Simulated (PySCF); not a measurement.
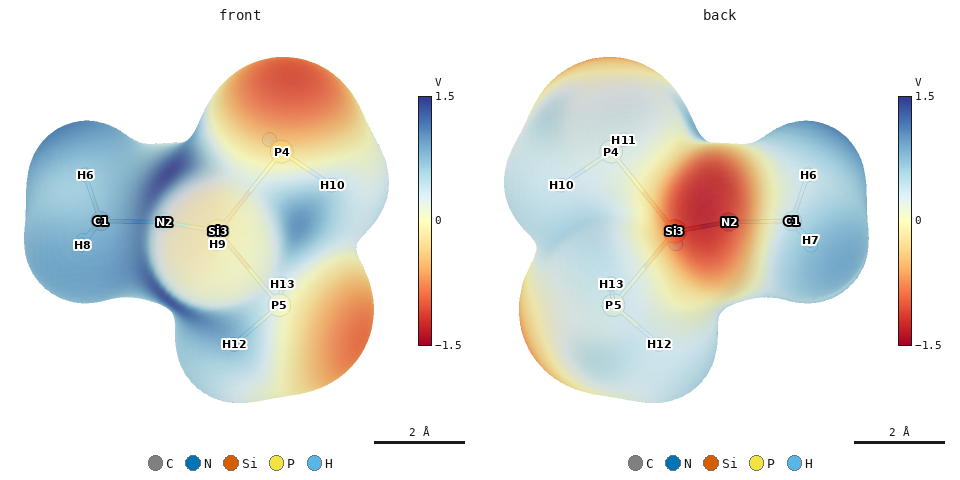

Figure. CH₈NP₂Si (SMILES C[N][SiH](P)P) (doublet). The electrostatic potential painted on the density surface at 0.002 e/bohr³, seen from the front and from behind; red is negative and blue positive.

Geometry: GFN2-xTB.

The calculation used UKS B3LYP, pcH-1 on C H N P Si, non-relativistic, mean-field spin-orbit, GIAO in PySCF.

```xyz
13

C     2.2108   -0.3904   -0.4790
N     0.8009   -0.2852   -0.3748
Si   -0.2550    0.1847    0.7951
P    -1.7788   -1.5086    1.0672
P    -1.6382    1.7730   -0.1329
H     2.5105   -1.4271   -0.2918
H     2.5059   -0.1465   -1.5033
H     2.7579    0.2479    0.2192
H    -0.0346    0.6962    2.1611
H    -2.8925   -0.7408    0.7567
H    -1.6869   -2.0090   -0.2178
H    -0.6236    2.5156   -0.7062
H    -1.8808    1.0906   -1.3113
```

Where is the surface potential most negative and most positive?

The most negative region (about −1.3 V) lies over N2, the most positive (about +1.3 V) over Si3. N2 is a likely acceptor of a hydrogen bond.

Run time: the PySCF run behind this (13 atoms in its input) took 57 s of wall time on one thread of Arm Neoverse V2, with a peak memory of 0.79 GiB. The host was shared with other jobs, which can slow a run.
